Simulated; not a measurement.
# How the atoms sit in PbO

PbO, hexagonal, space group P6₃mc (No. 186), with a = 3.557 Å and c = 6.952 Å. The picture shows the structure after relaxing cell and atoms with PBEsol.

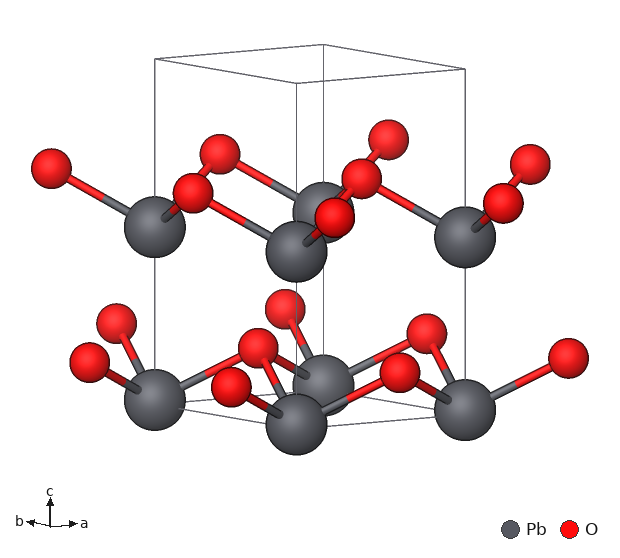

Thin lines mark the conventional cell. Atoms beyond the cell are drawn where they complete the neighbours of those inside.

Each Pb has three O neighbours, 2.33 Å away. Each O is bound to three Pb. The bonds drawn link the atoms into layers; none run from one layer to the next.

The conventional cell holds 2 formula units in 76.2 Å³, which makes a density of 9.73 g/cm³. The structure was constructed for the calculation and doesn't come from an experiment.

Measured cost: 4.1 s on 4 threads of Arm Neoverse V1, shared host (cell relaxation, PBEsol, PbO, 4 atoms, k-mesh 9×9×4, cutoff 420 eV).
